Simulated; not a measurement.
# Li(100) with 4 thermally displaced layers, 2x2: scattering by thermal displacements, part 2 of 3

Wanted: the phonon-limited resistivity of Li at 80 K by the Landauer route. The measured value for the pure metal at this temperature is 1 µΩ cm (CRC Handbook of Chemistry and Physics, 84th ed., 2003, Electrical Resistivity of Pure Metals).

unnamed code; plane-wave DFT, PBE, PAW files; ballistic transport by layer matching (Landauer), zero bias; PAW set soft_1.

So far. Step 2 (With 4 displaced layers): Over the solved energies the transmission per spin lies between 4.50 and 4.72, out of 4.80 channels of the lead on average (up to 4.92).

## Step 3: With 8 displaced layers

System of this step: Li(100) with 8 thermally displaced layers, 2x2. The cell holds 72 atoms: 72 Li. Its edges and angles: a = 7.020 Å, b = 7.020 Å, c = 31.590 Å, α = 90.0°, β = 90.0°, γ = 90.0°. It derives from Li. Regions: lead, 40 atoms (40 Li); scattering region, 32 atoms (32 Li). The structure is stacked along c, and the current runs across the ab planes.

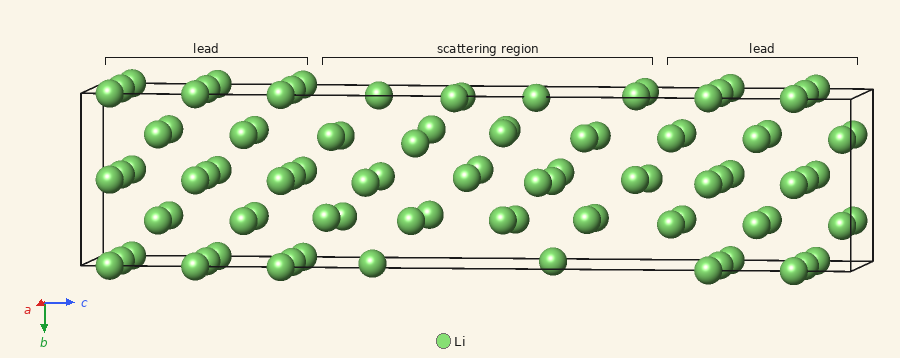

The cell of this step (lithium green). Some periodic images of atoms are drawn too.

The input, input.yaml:

```yaml
crystal:
  lattice:
    - [7.02, 0.0, 0.0]
    - [0.0, 7.02, 0.0]
    - [0.0, 0.0, 31.59]
  atoms:
    - { symbol: Li, position: [0.0, 0.0, 0.0277777778] }
    - { symbol: Li, position: [0.0, 0.5, 0.0277777778] }
    - { symbol: Li, position: [0.5, 0.0, 0.0277777778] }
    - { symbol: Li, position: [0.5, 0.5, 0.0277777778] }
    - { symbol: Li, position: [0.25, 0.25, 0.0833333333] }
    - { symbol: Li, position: [0.25, 0.75, 0.0833333333] }
    - { symbol: Li, position: [0.75, 0.25, 0.0833333333] }
    - { symbol: Li, position: [0.75, 0.75, 0.0833333333] }
    - { symbol: Li, position: [0.0, 0.0, 0.1388888889] }
    - { symbol: Li, position: [0.0, 0.5, 0.1388888889] }
    - { symbol: Li, position: [0.5, 0.0, 0.1388888889] }
    - { symbol: Li, position: [0.5, 0.5, 0.1388888889] }
    - { symbol: Li, position: [0.25, 0.25, 0.1944444444] }
    - { symbol: Li, position: [0.25, 0.75, 0.1944444444] }
    - { symbol: Li, position: [0.75, 0.25, 0.1944444444] }
    - { symbol: Li, position: [0.75, 0.75, 0.1944444444] }
    - { symbol: Li, position: [0.0, 0.0, 0.25] }
    - { symbol: Li, position: [0.0, 0.5, 0.25] }
    - { symbol: Li, position: [0.5, 0.0, 0.25] }
    - { symbol: Li, position: [0.5, 0.5, 0.25] }
    - { symbol: Li, position: [0.2866771939, 0.2767725257, 0.307172323] }
    - { symbol: Li, position: [0.2254013771, 0.749909324, 0.3085254086] }
    - { symbol: Li, position: [0.7237718868, 0.2580437877, 0.307500233] }
    - { symbol: Li, position: [0.7641698489, 0.7258940477, 0.302562053] }
    - { symbol: Li, position: [0.9911151696, 0.9761854901, 0.3689799065] }
    - { symbol: Li, position: [0.9899043839, 0.5066970745, 0.3599413445] }
    - { symbol: Li, position: [0.5322359113, 0.0268795508, 0.3639763602] }
    - { symbol: Li, position: [0.4551415436, 0.5010591917, 0.3642040662] }
    - { symbol: Li, position: [0.2704383774, 0.237420816, 0.4249093362] }
    - { symbol: Li, position: [0.2231190245, 0.736532792, 0.4208967764] }
    - { symbol: Li, position: [0.7509986405, 0.290764165, 0.4175195161] }
    - { symbol: Li, position: [0.7371096065, 0.7423136646, 0.4117303874] }
    - { symbol: Li, position: [0.9739893338, 0.0128337461, 0.4748513813] }
    - { symbol: Li, position: [0.0263542772, 0.48463794, 0.4798636425] }
    - { symbol: Li, position: [0.494149439, 0.0320513766, 0.4702643251] }
    - { symbol: Li, position: [0.4850272307, 0.5050850628, 0.4768884538] }
    - { symbol: Li, position: [0.2532777893, 0.238079963, 0.5217101806] }
    - { symbol: Li, position: [0.2214682317, 0.7602334811, 0.5322551799] }
    - { symbol: Li, position: [0.7466553353, 0.2281283717, 0.5317273678] }
    - { symbol: Li, position: [0.7239340874, 0.7354835532, 0.5305872251] }
    - { symbol: Li, position: [0.9541922364, 0.0078656074, 0.5807020253] }
    - { symbol: Li, position: [0.0022246864, 0.4984588889, 0.5842476867] }
    - { symbol: Li, position: [0.514131764, 0.9845613143, 0.5897617703] }
    - { symbol: Li, position: [0.5147816204, 0.5171764806, 0.5886031078] }
    - { symbol: Li, position: [0.2660335074, 0.2671835248, 0.6392308698] }
    - { symbol: Li, position: [0.220954125, 0.7472507885, 0.635407651] }
    - { symbol: Li, position: [0.7210362091, 0.2552615118, 0.6363168054] }
    - { symbol: Li, position: [0.7290355206, 0.728766867, 0.6401031916] }
    - { symbol: Li, position: [0.0073017462, 0.0269222304, 0.6943814953] }
    - { symbol: Li, position: [0.0212094912, 0.5285469269, 0.6996477244] }
    - { symbol: Li, position: [0.4518477848, 0.0250132098, 0.6959808649] }
    - { symbol: Li, position: [0.5086270222, 0.5075573471, 0.6961760148] }
    - { symbol: Li, position: [0.25, 0.25, 0.75] }
    - { symbol: Li, position: [0.25, 0.75, 0.75] }
    - { symbol: Li, position: [0.75, 0.25, 0.75] }
    - { symbol: Li, position: [0.75, 0.75, 0.75] }
    - { symbol: Li, position: [0.0, 0.0, 0.8055555556] }
    - { symbol: Li, position: [0.0, 0.5, 0.8055555556] }
    - { symbol: Li, position: [0.5, 0.0, 0.8055555556] }
    - { symbol: Li, position: [0.5, 0.5, 0.8055555556] }
    - { symbol: Li, position: [0.25, 0.25, 0.8611111111] }
    - { symbol: Li, position: [0.25, 0.75, 0.8611111111] }
    - { symbol: Li, position: [0.75, 0.25, 0.8611111111] }
    - { symbol: Li, position: [0.75, 0.75, 0.8611111111] }
    - { symbol: Li, position: [0.0, 0.0, 0.9166666667] }
    - { symbol: Li, position: [0.0, 0.5, 0.9166666667] }
    - { symbol: Li, position: [0.5, 0.0, 0.9166666667] }
    - { symbol: Li, position: [0.5, 0.5, 0.9166666667] }
    - { symbol: Li, position: [0.25, 0.25, 0.9722222222] }
    - { symbol: Li, position: [0.25, 0.75, 0.9722222222] }
    - { symbol: Li, position: [0.75, 0.25, 0.9722222222] }
    - { symbol: Li, position: [0.75, 0.75, 0.9722222222] }
kpoints:
  mp_grid: { grid: [3, 3, 1] }
hamiltonian:
  xc: pbe
  pseudopotentials: { kind: paw, paw: { folder: soft_1 } }
scf:
  occupations: { method: fermi_dirac, width: 0.1 }
output:
  transmission: { leads: [[0, 4]], kmesh: [6, 6], e_range: [-0.05, 0.05], de: 0.05 }
  write_potential: true
  write_density: true
  volumetric_format: npy
```

Run with:

```
dft run input.yaml --threads 4 --pin off --max-ram 15360MiB --backend cpu --events-out ev --progress --plain --runs-dir out
```

Numbers of over 12 decimals in the logs are rounded to 6 here.

What it wrote:

```text
[...]
Crystal: 72 atoms, lattice volume = 1556.768 Å³
Basis set: ecut = 420 eV, 30501 PW (Γ)
Bands: 180, of which v1, the nominal top of the filled ones, is band 108 counted from 1 (107 counted from 0)
Symmetry: 1 space group operations
[...]
k-points: 5 of 9 (time reversal used)
[...]
SCF iter   1: F=—  HF=-14738.028483 eV  |F-HF|=—  |Δ(HF+E_count)|=         —  Δρ=4.74e-3  dr2=2.62e0  ethr=3.10e-3  ⟨swp⟩=11.0  Hψ=5642  notcnv=0  defer=98
[...]
SCF iter   8: F=-14737.074477 eV  HF=-14737.074477 eV  |F-HF|=2.11e-8  |Δ(HF+E_count)|=   2.01e-8  Δρ=4.55e-7  dr2=2.75e-8  ethr=4.63e-11  ⟨swp⟩=12.4  Hψ=3606  notcnv=0
SCF 1 converged in 8 iterations: F = -14737.074477 eV  dr2 = 2.75e-8
[...]
transmission: 81 of 800 steps passed
transmission: 165 of 800 steps passed
[...]
transmission: 800 of 800 steps passed
SCF converged after 8 iterations
Free energy (F): -14737.074477 eV
[...]
Internal energy: -14736.037636 eV  (E = F + TS)
E sigma→0 (E₀):  -14736.556056 eV
Entropy (-TS):   -1.036841 eV (-14.401 meV/atom)
Fermi energy:    0.757805 eV
[...]
--- Band table (eV; the first three rows and the last of 5) ---
  k-point 0: bands = [... 104 lower, 0.5071, 0.5308, 0.5454, 0.5542, 0.5679, 0.5804, 0.6063, 0.9569, ... 68 higher]
  k-point 1: bands = [... 104 lower, 0.6628, 0.6693, 0.6809, 0.6886, 0.8178, 0.8215, 0.8320, 0.8512, ... 68 higher]
  k-point 2: bands = [... 104 lower, 0.6586, 0.6665, 0.6833, 0.6897, 0.8078, 0.8245, 0.8415, 0.8502, ... 68 higher]
  k-point 4: bands = [... 104 lower, 0.4147, 0.4324, 0.6834, 0.7091, 1.1633, 1.1835, 1.2618, 1.2690, ... 68 higher]
--- Transmission ---
  basis      : 437 plane waves across, 40 finite elements along
  points     : 20, standing for a mesh of 6 x 6
[...]
channels       : 4.916667e0 a spin
[...]
junction   : crystal 0 to crystal 0, 0.70 to 30.53 Å
    transmission   : 4.390550e0 a spin
[...]
```

Elapsed: 8.8 min, on 4 threads of AMD EPYC 9R14 (Zen 4), shared host; peak memory 4.9 GiB; 28 min of CPU time.

Numbers from this step:

* free energy: -14737.0745 eV
* energy at zero smearing: -14736.5561 eV
* Fermi energy: 0.7578 eV
* transmission per spin nearest the Fermi level: 4.391
* open channels per spin nearest the Fermi level: 4.917
* step of the lead's potential: 8 meV

Per spin. The transmission, zone mean by energy, zero at the Fermi level:

```
energy (eV)  transmission, zone mean
    -0.0500                     4.33
     0.0000                     4.39
     0.0500                     4.53
```

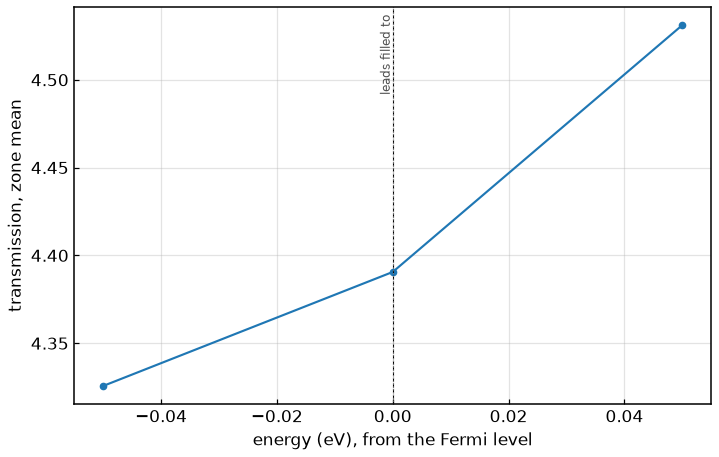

Transmission, zone mean, plotted against energy.

Over the solved energies the transmission per spin lies between 4.33 and 4.53, out of 4.84 channels of the lead on average (up to 4.92).

(Part 2 of 3 ends here.)

[Logs are printed without paths, hosts, clocks, repeated set-up lines and the standing remarks that a program may print on its own settings, such as how far it seeks lower states.]

[Hosts, paths, dates, database ids (printed as entryN), source tags and the programs' standing remarks are cut or masked in the printed files.]
